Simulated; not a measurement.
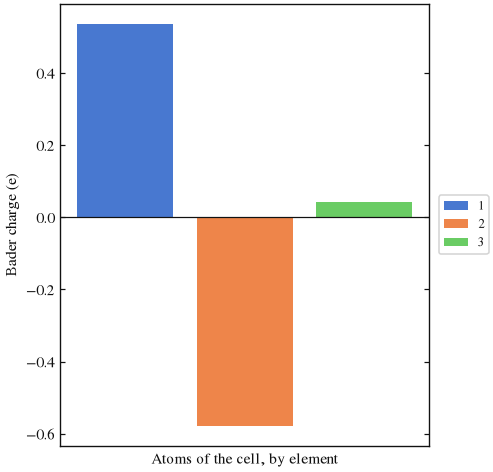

Bader charges of the atoms (positive: electrons lost).

System: CsGaB, space group P4/mmm, 3 atoms in the cell.

Method: DFT PBE, scalar-relativistic, plane waves, PAW, no spin polarisation, 12×12×8 k mesh, 420 eV cutoff, Gaussian smearing of 0.1 eV.

Q: Which number is which element?

A: 1 is Cs; 2 is B; 3 is Ga. The Bader charges are Cs +0.54 e, Ga +0.04 e and B −0.58 e.

The structure is an invented one, so it need not be a known or stable phase.

Cost: the PBE single point behind this (3 atoms in its input) took 49 s of wall time on one thread of Arm Neoverse V2, with a peak memory of 0.63 GiB. The host was shared, so the time is rough. The program was a development build.
